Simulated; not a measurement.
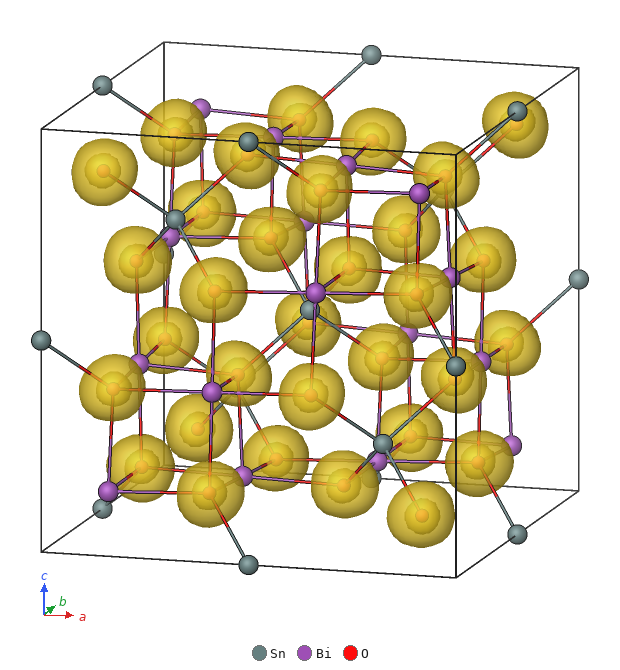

The picture shows: SnBi2O4. Isosurface of the electron localisation function at 0.75 (yellow), seen at an oblique angle. Core shells and regions of very low density are left out. Sticks mark near contacts.

Space group Fd-3m; a generated structure, not necessarily the stable one.

Computed with an electronic-structure code, DFT PBE, scalar-relativistic, plane waves, PAW.

Core electrons are frozen (PAW), and the valence fields are smoothed inside the atomic spheres.

Identify the bonds, lone pairs and shells in this picture.

At this value the surface marks out 32 regions wrapped around O (the valence shell of each), counted in one cell of 56 atoms. Any copies at cell faces, edges or corners count once.

Values along some short contacts:
Sn–O (2.35 Å): the ELF is about 0.20 at the midpoint; no shared electron pair shows on this line. Bi–O (2.44 Å): the ELF is about 0.20 at the midpoint; no localised pair shows between them.

Cost: the PBE cell relaxation behind this (14 atoms in its input) took 3.6 min (wall time) on one thread of Intel Xeon at 2.5 GHz (Skylake/Cascade Lake), with a peak memory of 0.68 GiB. The host was shared with other jobs. The program was a development build.
